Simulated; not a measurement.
# The crystal structure of TlCl

TlCl, hexagonal, space group P6₃/mmc (No. 194), a = 5.349 Å and c = 6.300 Å. Cell and atoms were relaxed with PBEsol.

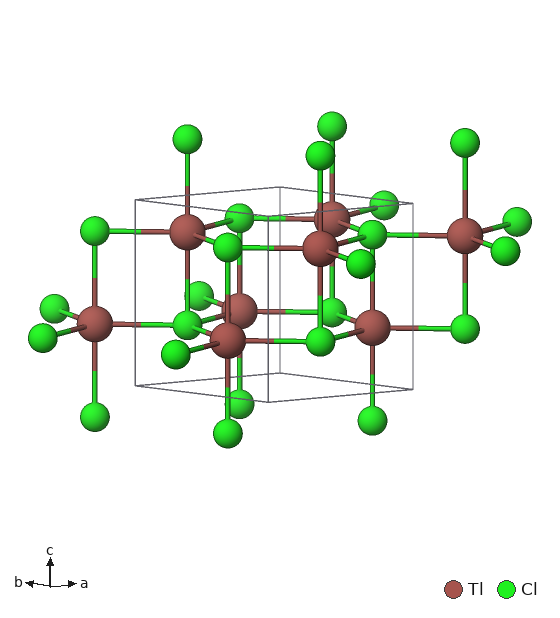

Thin lines mark the conventional cell. Atoms beyond the cell are drawn where they complete the neighbours of those inside.

Each Tl has five Cl neighbours, 3.09–3.15 Å away, at the corners of a trigonal bipyramid. The TlCl₅ trigonal bipyramids share edges and corners with one another. Each Cl is bound to five Tl. The bonds link all atoms into one three-dimensional net.

The conventional cell holds 2 formula units in 156.1 Å³, which makes a density of 5.10 g/cm³. The structure was constructed for the calculation and doesn't come from an experiment.

Run time: 8 s on 4 threads of Arm Neoverse V2, shared host (cell relaxation, PBEsol, TlCl, 4 atoms, k-mesh 9×9×6, cutoff 420 eV).
